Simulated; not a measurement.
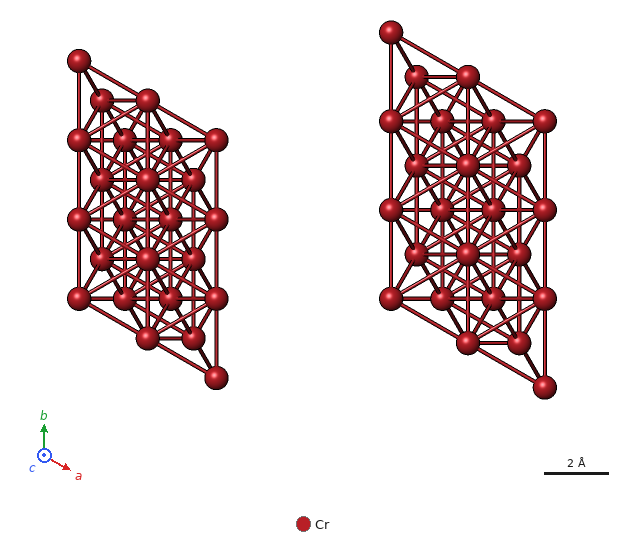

Two geometries of crystalline Cr (built on the samarium (9R)_166 type) (coarse preliminary run), drawn at one scale. One is the start of a relaxation, the other its converged end. Style: ball-and-stick. Shown: the conventional cell (3 times the calculation's cell), repeated 2 × 3 × 1 with one cell outlined, along the c axis. Lengths and directions refer to the drawn axes.

Level of theory: DFT PBE, scalar-relativistic, plane waves, PAW. Set-up: plane-wave cutoff 420 eV; k-point mesh 9 × 9 × 9; occupations gaussian; smearing width 0.1 eV; collinear spin; cell and atoms relaxed; force threshold 0.04 eV/Å; at most 70 steps.

Which geometry has the lower energy?

The left one is the relaxed one. Case: samarium (9R) type (R-3m, No. 166). The largest moves relative to the cell, 0.004 Å, are those of Cr atoms. The drawn cell changes as follows: a = b 2.793 → 2.495 Å (−10.7 %), c 20.249 → 19.844 Å (−2.0 %); the volume changes by −21.8 %. Some distances before and after: Cr–Cr 2.793 → 2.495 Å, Cr–Cr 2.768 → 2.630 Å. The space group stays R-3m (No. 166). The energy falls by 464 meV per atom in 5 accepted moves (6 points after the start). The largest force component goes from 0.13 to 0.015 eV/Å. Pressure: −32.41 GPa at the start and −0.07 GPa at the end. At 1 point the geometry stayed and the basis and grid were re-selected for the new cell (energy shift of 1.5 meV per atom at most each time). The program noted that the starting moments weren't kept. The run may lie on a higher electronic state than the lowest, so the end point isn't shown to be the ground-state structure.

The PBE cell relaxation behind this (3 atoms in its input) took 2.6 min (wall time) on one thread (processor not recorded). The program was a development build.
